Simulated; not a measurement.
## The H-GeGe-H chair monolayer between two gates

How does the H-GeGe-H chair monolayer take up charge from its gate?

Calculated with an electronic-structure code; plane-wave DFT, PBE-D3(BJ), built-in PAW.

## 1. Starting point

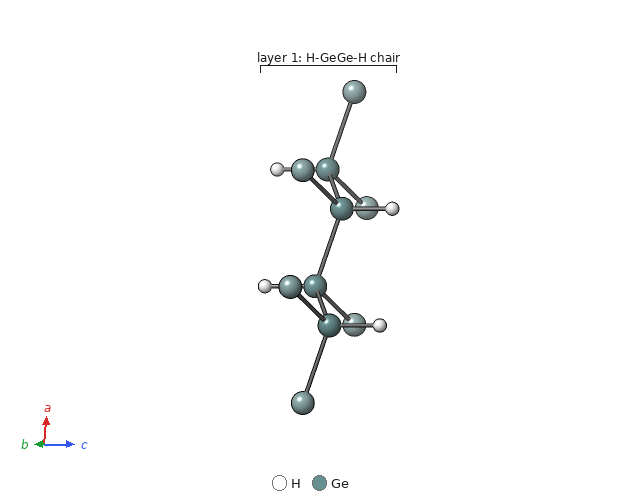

The starting structure, seen from the side, with the c axis across the page (hydrogen white, germanium teal). 2×1×1 cells are drawn. Some periodic images of atoms are drawn too.

The cell holds 4 atoms: 2 H and 2 Ge. Its edges and angles: a = 3.960 Å, b = 3.960 Å, c = 38.620 Å, α = 90.0°, β = 90.0°, γ = 120.0°. Vacuum lies along c.

## 2. Relaxation

The starting cell is a guess, so the in-plane lattice and the atoms are relaxed first, with the slab cut off from its images along the normal.

Input file input.yaml:

```yaml
crystal:
  lattice:
    - [3.96, 0.0, 0.0]
    - [-1.98, 3.429460599, 0.0]
    - [0.0, 0.0, 38.6199999984]
  atoms:
    - { symbol: H, position: [0.6666666667, 0.3333333333, 0.4505437597] }
    - { symbol: Ge, position: [0.6666666667, 0.3333333333, 0.4896426722] }
    - { symbol: Ge, position: [0.3333333333, 0.6666666667, 0.5103573278] }
    - { symbol: H, position: [0.3333333333, 0.6666666667, 0.5494562403] }
  periodic: [true, true, false]
kpoints:
  mp_grid: { grid: [12, 12, 1] }
hamiltonian:
  xc: pbe
  dispersion: d3bj
scf:
  occupations: { method: fermi_dirac, width: 0.05 }
  convergence: { dr2_threshold: 1.0e-09 }
relax:
  f_tol: 0.004
  max_steps: 90
  cell: {}
output:
  write_potential: true
  write_density: true
  volumetric_format: npy
```

Started as:

```console
dft run input.yaml --threads 4 --pin off --max-ram 8192MiB --backend cpu --events-out ev --progress --plain --runs-dir out
```

Numbers of over 12 decimals in the logs are rounded to 6 here.

What it wrote:

```text
Warning: relax.cell: scf.convergence.dr2_threshold = 1e-9 eV is looser than the 2.09432417188e-10 eV advised for a relaxation that steers and ends on the stress (1e-10 eV for each atom of the cell: 4, times the square of relax.cell.stress_2d_tol = 0.05 N/m over 13.8 Å (the atoms' height at the walk's start and 5 Å past either face), 3.618e-2 GPa, over a crystal's default 0.05). What an SCF threshold leaves in a stress goes as its square root, and in the free energy as the threshold itself, and one threshold admits the most on a small cell: [figures from the program's tests cut] Set scf.convergence.dr2_threshold to 2.09432417188e-10 eV or tighter. [rest of the remark cut]
Engine: dft, aarch64-unknown-linux-gnu
Pseudopotentials: kind: paw
Pseudopotential: H, paw, valence charge 1, recommended cutoff 420 eV (normal), H.paw
Pseudopotential: Ge, paw, valence charge 14, recommended cutoff 420 eV (normal), Ge.paw
Functional definition: PBE
  parameter kappa = 0.804
  parameter beta = 0.066725
  exchange = pbe_x(kappa = kappa, mu = beta*pi^2/3)
  correlation = pbe_c(beta = beta)
Crystal: 4 atoms, lattice volume = 524.485 Å³
Basis set: ecut = 420 eV, 10365 PW (Γ), exchange–correlation on 54×54×540 points (8 copies of the dense FFT grid, shifted against one another)
Bands: 19, of which v1, the nominal top of the filled ones, is band 15 counted from 1 (14 counted from 0)
Symmetry: 12 space group operations
Space group: P-3m1 (ITA 164), of the structure as read, at distance tolerance 8.1e-5 Å
k-points: 19 of 144
Non-local potential: H, projectors of the file, l = 0: 2, l = 1: 1
Non-local potential: Ge, projectors of the file, l = 0: 2, l = 1: 2, l = 2: 3, l = 3: 1
PAW form: soft (Blöchl's): semilocal exchange-correlation on the pseudo side does not see the compensation charge
PAW one-centre angular grid: H, 110 points (default); XC on 64 Gauss nodes
PAW one-centre angular grid: Ge, 590 points (default); XC on 64 Gauss nodes
Initial density: superposition of atomic densities (neutral atoms: chi_scale 0, normalization atom), corrected by the library's trained network
Initial wavefunctions: pseudopotential atomic-orbital guess
Functional: x = pbe(κ = 0.804, μ = 0.219515), c = pbe(β = 0.066725)
SCF iter   1: F=—  HF=-8621.599801 eV  |F-HF|=—  |Δ(HF+E_count)|=         —  Δρ=5.60e-4  dr2=5.32e-3  ethr=1.77e-3  ⟨swp⟩=8.9  Hψ=2233  notcnv=0
preconditioner: auto → Resta (q_TF=auto, 1.694 Å⁻¹)  ε∞=1.3  [insulator: Δε(μ)=1.456 eV  Ē_g=9.332 eV  σ=0.050 eV  W_gap=1.00  n_scr=20 (ndim 8)  ℏωp=5.1 eV  f_vac=0.846  D(μ)=0.00/eV (n_scr^D=0)  ε∞_Penn≈1.3  vacuum switching on, ρ_ref=6.3e-3 e/Å³]
SCF iter   2: F=—  HF=-8621.597258 eV  |F-HF|=—  |Δ(HF+E_count)|=   2.54e-3  Δρ=3.40e-4  dr2=1.00e-3  ethr=1.77e-5  ⟨swp⟩=2.8  Hψ=916  notcnv=0
SCF iter   3: F=—  HF=-8621.597788 eV  |F-HF|=—  |Δ(HF+E_count)|=   5.30e-4  Δρ=1.05e-4  dr2=1.66e-4  ethr=3.35e-6  ⟨swp⟩=2.1  Hψ=697  notcnv=0
SCF iter   4: F=—  HF=-8621.598200 eV  |F-HF|=—  |Δ(HF+E_count)|=   4.11e-4  Δρ=4.03e-5  dr2=9.34e-6  ethr=5.52e-7  ⟨swp⟩=3.4  Hψ=755  notcnv=0
SCF iter   5: F=—  HF=-8621.598157 eV  |F-HF|=—  |Δ(HF+E_count)|=   4.28e-5  Δρ=7.14e-6  dr2=1.32e-7  ethr=3.11e-8  ⟨swp⟩=2.1  Hψ=691  notcnv=0
SCF iter   6: F=—  HF=-8621.598160 eV  |F-HF|=—  |Δ(HF+E_count)|=   3.25e-6  Δρ=1.66e-6  dr2=1.34e-8  ethr=4.39e-10  ⟨swp⟩=3.0  Hψ=762  notcnv=0
SCF iter   7: F=-8621.598160 eV  HF=-8621.598160 eV  |F-HF|=8.47e-9  |Δ(HF+E_count)|=   1.05e-7  Δρ=2.56e-7  dr2=2.88e-10  ethr=3.33e-12  ⟨swp⟩=9.7  Hψ=2892  notcnv=0
SCF 1 converged in 7 iterations: F = -8621.598160 eV  dr2 = 2.88e-10
  greatest PAW one-centre occupation: 0.998 electrons in one spin orbital (limit 2), on the Ge atom at site 2 (counted from 0), in its partial waves of l = 2
relax step   1: F+E_penalty+E_count = -8621.59816026 eV  Δ(F+E_penalty+E_count) = +0.000e0 eV  max|allowed force component| = 7.320e-1 eV/Å  Δτ_max = 0.0000 Å  P = +1.108 N/m  Ω = 524.485 Å³  fix = [c, alpha, beta]  reactions: c +0.000 N/m  (7 SCF iters, accepted)
Crystal: 4 atoms, lattice volume = 536.870 Å³
Basis set: ecut = 420 eV, 10569 PW (Γ), exchange–correlation on 54×54×540 points (8 copies of the dense FFT grid, shifted against one another)
Initial density: handed on by an earlier stage of this run
Initial wavefunctions: those handed on with the density
iter 1 solved again at ethr=2.24e-5 eV; its pass at ethr=3.10e-3 eV (dr2=6.72e-3 eV) is discarded
SCF iter   1: F=—  HF=-8621.637715 eV  |F-HF|=—  |Δ(HF+E_count)|=         —  Δρ=1.15e-3  dr2=6.75e-3  ethr=2.24e-5  ⟨swp⟩=2.1  Hψ=2332  notcnv=0
preconditioner: auto → Resta (q_TF=auto, 1.687 Å⁻¹)  ε∞=1.3  [insulator: Δε(μ)=1.232 eV  Ē_g=9.213 eV  σ=0.050 eV  W_gap=1.00  n_scr=20 (ndim 8)  ℏωp=5.1 eV  f_vac=0.850  D(μ)=0.00/eV (n_scr^D=0)  ε∞_Penn≈1.3  vacuum switching on, ρ_ref=6.2e-3 e/Å³]
SCF iter   2: F=—  HF=-8621.635919 eV  |F-HF|=—  |Δ(HF+E_count)|=   1.80e-3  Δρ=6.11e-4  dr2=1.16e-3  ethr=2.24e-5  ⟨swp⟩=2.1  Hψ=497  notcnv=0
SCF iter   3: F=—  HF=-8621.635681 eV  |F-HF|=—  |Δ(HF+E_count)|=   2.38e-4  Δρ=1.01e-4  dr2=8.56e-5  ethr=3.86e-6  ⟨swp⟩=3.0  Hψ=718  notcnv=0
SCF iter   4: F=—  HF=-8621.635557 eV  |F-HF|=—  |Δ(HF+E_count)|=   1.24e-4  Δρ=2.38e-5  dr2=1.84e-6  ethr=2.85e-7  ⟨swp⟩=2.4  Hψ=659  notcnv=0
SCF iter   5: F=—  HF=-8621.635559 eV  |F-HF|=—  |Δ(HF+E_count)|=   2.22e-6  Δρ=8.59e-6  dr2=2.07e-7  ethr=6.13e-9  ⟨swp⟩=2.5  Hψ=669  notcnv=0
SCF iter   6: F=—  HF=-8621.635560 eV  |F-HF|=—  |Δ(HF+E_count)|=   6.91e-7  Δρ=1.17e-6  dr2=6.42e-9  ethr=6.91e-10  ⟨swp⟩=2.2  Hψ=655  notcnv=0
SCF iter   7: F=-8621.635560 eV  HF=-8621.635560 eV  |F-HF|=2.76e-9  |Δ(HF+E_count)|=   1.14e-8  Δρ=1.57e-7  dr2=2.44e-10  ethr=3.33e-12  ⟨swp⟩=10.5  Hψ=2462  notcnv=0
SCF 2 converged in 7 iterations: F = -8621.635560 eV  dr2 = 2.44e-10
relax step   2: F+E_penalty+E_count = -8621.63555978 eV  Δ(F+E_penalty+E_count) = -3.740e-2 eV  max|allowed force component| = 1.915e-1 eV/Å  Δτ_max = 0.0321 Å  P = +0.679 N/m  Ω = 536.870 Å³  energy of the carried Pulay correction = -8.024e-4 eV  fix = [c, alpha, beta]  reactions: c +0.000 N/m  (7 SCF iters, accepted)
Crystal: 4 atoms, lattice volume = 546.855 Å³
Basis set: ecut = 420 eV, 10713 PW (Γ), exchange–correlation on 54×54×540 points (8 copies of the dense FFT grid, shifted against one another)
iter 1 solved again at ethr=2.12e-5 eV; its pass at ethr=3.10e-3 eV (dr2=6.36e-3 eV) is discarded
SCF iter   1: F=—  HF=-8621.643153 eV  |F-HF|=—  |Δ(HF+E_count)|=         —  Δρ=1.13e-3  dr2=6.27e-3  ethr=2.12e-5  ⟨swp⟩=1.8  Hψ=2300  notcnv=0
preconditioner: auto → Resta (q_TF=auto, 1.682 Å⁻¹)  ε∞=1.3  [insulator: Δε(μ)=1.102 eV  Ē_g=9.081 eV  σ=0.050 eV  W_gap=1.00  n_scr=20 (ndim 8)  ℏωp=5.0 eV  f_vac=0.848  D(μ)=0.00/eV (n_scr^D=0)  ε∞_Penn≈1.3  vacuum switching on, ρ_ref=6.0e-3 e/Å³]
SCF iter   2: F=—  HF=-8621.641605 eV  |F-HF|=—  |Δ(HF+E_count)|=   1.55e-3  Δρ=4.59e-4  dr2=7.59e-4  ethr=2.09e-5  ⟨swp⟩=2.4  Hψ=465  notcnv=0
SCF iter   3: F=—  HF=-8621.641523 eV  |F-HF|=—  |Δ(HF+E_count)|=   8.24e-5  Δρ=1.08e-4  dr2=3.88e-5  ethr=2.53e-6  ⟨swp⟩=3.3  Hψ=732  notcnv=0
SCF iter   4: F=—  HF=-8621.641427 eV  |F-HF|=—  |Δ(HF+E_count)|=   9.57e-5  Δρ=3.00e-5  dr2=2.61e-6  ethr=1.29e-7  ⟨swp⟩=2.2  Hψ=669  notcnv=0
SCF iter   5: F=—  HF=-8621.641430 eV  |F-HF|=—  |Δ(HF+E_count)|=   2.61e-6  Δρ=4.91e-6  dr2=1.21e-7  ethr=8.71e-9  ⟨swp⟩=2.4  Hψ=681  notcnv=0
SCF iter   6: F=—  HF=-8621.641430 eV  |F-HF|=—  |Δ(HF+E_count)|=   1.36e-7  Δρ=1.33e-6  dr2=8.71e-9  ethr=4.02e-10  ⟨swp⟩=2.2  Hψ=659  notcnv=0
SCF iter   7: F=-8621.641430 eV  HF=-8621.641430 eV  |F-HF|=8.42e-9  |Δ(HF+E_count)|=   7.59e-8  Δρ=1.72e-7  dr2=1.70e-10  ethr=3.33e-12  ⟨swp⟩=10.0  Hψ=2320  notcnv=0
SCF 3 converged in 7 iterations: F = -8621.641430 eV  dr2 = 1.70e-10
relax step   3: F+E_penalty+E_count = -8621.64142980 eV  Δ(F+E_penalty+E_count) = -5.870e-3 eV  max|allowed force component| = 7.953e-2 eV/Å  Δτ_max = 0.0302 Å  P = -0.123 N/m  Ω = 546.855 Å³  energy of the carried Pulay correction = -1.436e-3 eV  fix = [c, alpha, beta]  reactions: c -0.000 N/m  (7 SCF iters, accepted)
[...]
relax step   4: F+E_penalty+E_count = -8621.64309324 eV  Δ(F+E_penalty+E_count) = -1.663e-3 eV  max|allowed force component| = 9.263e-3 eV/Å  Δτ_max = 0.0137 Å  P = +0.000 N/m  Ω = 546.590 Å³  energy of the carried Pulay correction = -1.419e-3 eV  fix = [c, alpha, beta]  reactions: c +0.000 N/m  (7 SCF iters, accepted)
[...]
relax step   5: F+E_penalty+E_count = -8621.64310238 eV  Δ(F+E_penalty+E_count) = -9.146e-6 eV  max|allowed force component| = 1.714e-3 eV/Å  Δτ_max = 0.0004 Å  P = +0.003 N/m  Ω = 546.519 Å³  energy of the carried Pulay correction = -1.415e-3 eV  fix = [c, alpha, beta]  reactions: c +0.000 N/m  (4 SCF iters, accepted)
Basis set: ecut = 420 eV, 10713 PW (Γ), exchange–correlation on 60×60×540 points (8 copies of the dense FFT grid, shifted against one another)
Initial wavefunctions: pseudopotential atomic-orbital guess (no wavefunctions were taken with the density)
iter 1 solved again at ethr=6.12e-7 eV; its pass at ethr=3.10e-3 eV (dr2=1.84e-4 eV) is discarded
SCF iter   1: F=—  HF=-8621.613459 eV  |F-HF|=—  |Δ(HF+E_count)|=         —  Δρ=3.88e-4  dr2=3.58e-5  ethr=6.12e-7  ⟨swp⟩=4.2  Hψ=3467  notcnv=0
preconditioner: auto → Resta (q_TF=auto, 1.682 Å⁻¹)  ε∞=1.3  [insulator: Δε(μ)=1.104 eV  Ē_g=9.103 eV  σ=0.050 eV  W_gap=1.00  n_scr=20 (ndim 8)  ℏωp=5.0 eV  f_vac=0.847  D(μ)=0.00/eV (n_scr^D=0)  ε∞_Penn≈1.3  vacuum switching on, ρ_ref=6.0e-3 e/Å³]
SCF iter   2: F=—  HF=-8621.632733 eV  |F-HF|=—  |Δ(HF+E_count)|=   1.93e-2  Δρ=1.94e-4  dr2=6.99e-6  ethr=1.19e-7  ⟨swp⟩=2.8  Hψ=571  notcnv=0
SCF iter   3: F=—  HF=-8621.640758 eV  |F-HF|=—  |Δ(HF+E_count)|=   8.03e-3  Δρ=9.28e-5  dr2=2.95e-6  ethr=2.33e-8  ⟨swp⟩=3.0  Hψ=580  notcnv=0
SCF iter   4: F=—  HF=-8621.644502 eV  |F-HF|=—  |Δ(HF+E_count)|=   3.74e-3  Δρ=1.17e-5  dr2=2.15e-7  ethr=9.85e-9  ⟨swp⟩=3.2  Hψ=587  notcnv=0
SCF iter   5: F=—  HF=-8621.644637 eV  |F-HF|=—  |Δ(HF+E_count)|=   1.35e-4  Δρ=1.58e-6  dr2=8.16e-9  ethr=7.18e-10  ⟨swp⟩=3.1  Hψ=743  notcnv=0
SCF iter   6: F=-8621.644643 eV  HF=-8621.644643 eV  |F-HF|=2.38e-7  |Δ(HF+E_count)|=   5.32e-6  Δρ=3.46e-7  dr2=4.59e-10  ethr=3.33e-12  ⟨swp⟩=19.4  Hψ=3200  notcnv=0
SCF 6 converged in 6 iterations: F = -8621.644643 eV  dr2 = 4.59e-10
relax step   6: F+E_penalty+E_count = -8621.64464274 eV  Δ(F+E_penalty+E_count) = -1.540e-3 eV  max|allowed force component| = 2.177e-3 eV/Å  Δτ_max = 0.0000 Å  P = +0.012 N/m  Ω = 546.519 Å³  fix = [c, alpha, beta]  reactions: c +0.000 N/m  stress off target by 1.23e-2 N/m on what of the cell is left free  SCF on the basis re-selected at this cell (its energy is not comparable with the rows above)  (6 SCF iters)
basis re-selected at this cell: Δ(F+E_penalty+E_count) = -1.540e-3 eV, ΔP = +0.010 N/m vs the last step (what re-selecting the basis moved, of the pressure what is left beyond the Pulay correction that the steps carried, after the strain that the cell walked since its last selection, with what the two solves' SCF thresholds leave and, on support functions, any second-order correction that the steps lacked; it is no measure of the basis error at this ecutwfc). The dense FFT grid was sized anew with the basis: this SCF ran on 30×30×270 points, the steps before it on 27×27×270, so part of this shift can come from that change (see relax.cell in the input reference). [rest of the remark cut]
WARN: The output density's exchange-correlation potential varies sharply where the density is thin. Do not read a vacuum level from v_tot or v_xc, or from such a field of the output density. On a cell that repeats whose density bears no net charge and no dipole along the vacuum's axis use v_es (v_loc + v_h of the components); under efield.dipole_correction with no amplitude use v_es + v_field, which holds any externa [...]
SCF converged after 6 iterations
Free energy (F): -8621.644643 eV
Harris-Foulkes:  -8621.644643 eV  (|F-HF|=2.38e-7)
Internal energy: -8621.644642 eV  (E = F + TS)
E sigma→0 (E₀):  -8621.644643 eV
Entropy (-TS):   -0.000000 eV (-0.000 meV/atom)
Fermi energy:    -4.317316 eV
--- Per-component energies (eV) ---
  E_band       = -673.084034
  E_kinetic    = 248.390252
  E_local      = -55639.810503  (includes V_loc(G=0)·N_el)
  E_nonlocal   = 841.717369
  E_hartree    = 27328.822908
  E_xc         = -167.915809
  E_vxc        = -150.790994  (∫ρ·V_xc dr)
  E_paw        = -4042.456186  (= ΣΔE_a)
  E_vpaw       = -630.235251  (= ΣTr[D̂ρ^β])
  E_aug_tail   = -0.002005  (compensation charges beyond the density's cutoff)
  E_ewald      = 22809.945741
  E_disp       = -0.336408  (pairwise vdW)
  E_smearing   = -0.000000  (= −TS)
  E_closure    = -0.000000  (closes the sum)
  Σ components = -8621.644643   (vs F -8621.644643, Δ=0.00e0)
--- Forces (eV/Å), atoms counted from 1 ---
  atom   1  H      0.00000000    -0.00000000     0.00183522
  atom   2  Ge    -0.00000000     0.00000000    -0.00217673
  atom   3  Ge    -0.00000000     0.00000000     0.00217673
  atom   4  H      0.00000000     0.00000000    -0.00183522
  max |Σ_I F_I| component: 3.69e-17 eV/Å
--- 2D stress c σ (N/m, compression-positive) ---
        0.012323       0.000000      -0.000000
        0.000000       0.012323      -0.000000
       -0.000000      -0.000000       0.000000
  P = ½ c Tr σ = 0.0123 N/m
--- Band table (eV; the first three rows and the last of 19) ---
  k-point 0: bands = [... 11 lower, -11.1336, -7.3954, -4.8938, -4.8938, -3.7816, -1.1172, -0.7431, -0.7431]
  k-point 1: bands = [... 11 lower, -11.1376, -7.3995, -5.7719, -5.0516, -2.9792, -1.0487, -0.9470, -0.4717]
  k-point 2: bands = [... 11 lower, -11.1789, -7.4252, -6.9063, -5.4137, -2.4462, -0.8797, -0.7391, 0.0840]
  k-point 18: bands = [... 11 lower, -13.3192, -8.1511, -7.9586, -7.9586, -0.5701, -0.3394, -0.3394, 1.9588]
  the weakly bound empty levels are not read free of the cell's end (no_gap_told)
--- Relaxed structure (5 steps of the walk, 5 accepted, 1 SCFs on fresh bases) ---
  F+E_penalty+E_count = -8621.64464274 eV   max|allowed force component| = 2.177e-3 eV/Å   (the final SCF, on the basis selected at the relaxed cell)
  cell:  # Å, volume = 546.5194 Å³
    - [4.042326, 0, 0]
    - [-2.021163, 3.500757, 0]
    - [0, 0, 38.6199999984]
  atoms:
    - { symbol: H, position: [0.666667, 0.333333, 0.450249] }
    - { symbol: Ge, position: [0.666667, 0.333333, 0.490392] }
    - { symbol: Ge, position: [0.333333, 0.666667, 0.509608] }
    - { symbol: H, position: [0.333333, 0.666667, 0.549751] }
```

It took 19 s on 4 threads of Arm Neoverse V1, shared host; peak memory 0.9 GiB; 69 s of CPU time.

The steps of the relaxation:

| step | energy less that of the first step (eV) | largest force component (eV/Å) | volume (Å³) |
| --- | --- | --- | --- |
| 1 | 0.0000 | 0.7320 | 524.49 |
| 2 | -0.0374 | 0.1915 | 536.87 |
| 3 | -0.0433 | 0.0795 | 546.85 |
| 4 | -0.0449 | 0.0093 | 546.59 |
| 5 | -0.0449 | 0.0017 | 546.52 |
| 6* | -0.0465 | 0.0022 | 546.52 |

Relaxation steps marked * repeat the geometry before them on a plane-wave basis chosen anew for their cell, so energy and pressure can jump there.

The run keeps the 12 symmetry operations that it works with, so distortions that break them were not tested.

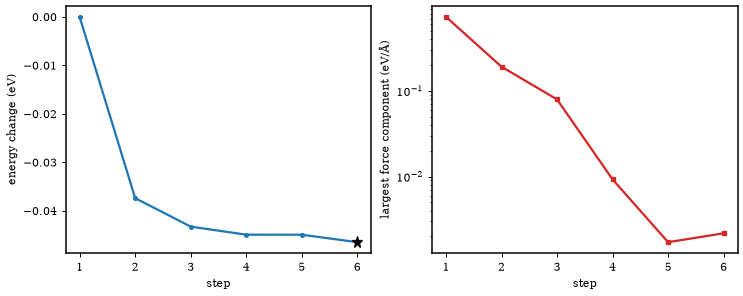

Energy and largest force along the relaxation. Stars mark steps on a basis chosen anew.

| cell as run | before | after | change |
| --- | --- | --- | --- |
| a (Å) | 3.960 | 4.042 | +2.1 % |
| b (Å) | 3.960 | 4.042 | +2.1 % |

The atoms that moved most (Å, along periodic axes as changes of fractional coordinates times the final cell, across vacuum about the mean position):

| atom | dx | dy | dz | length |
| --- | --- | --- | --- | --- |
| Ge3 | 0.000 | 0.000 | -0.029 | 0.029 |
| Ge2 | 0.000 | 0.000 | 0.029 | 0.029 |
| H4 | 0.000 | 0.000 | 0.011 | 0.011 |
| H1 | 0.000 | 0.000 | -0.011 | 0.011 |

Final coordinates:

```xyz
4
Lattice="4.0423 0.0000 0.0000 -2.0212 3.5008 0.0000 0.0000 0.0000 38.6200" Properties=species:S:1:pos:R:3
H     2.0212    1.1669   17.3886
Ge    2.0212    1.1669   18.9389
Ge    0.0000    2.3338   19.6811
H     0.0000    2.3338   21.2314
```

The lattice constant a goes from 3.960 to 4.042 Å.

[end of part 1 of 4]

[Logs are printed without paths, hosts, clocks, repeated set-up lines and the standing remarks that a program may print on its own settings, such as how far it seeks lower states.]

[Hosts, paths, dates, database ids (printed as entryN), source tags and the programs' standing remarks are cut or masked in the printed files.]

[Maps of the electrostatic potential energy from the program leave out the sawtooth potential of an applied field or a dipole correction, so their vacuum need not be flat; planar profiles and work functions include it.]
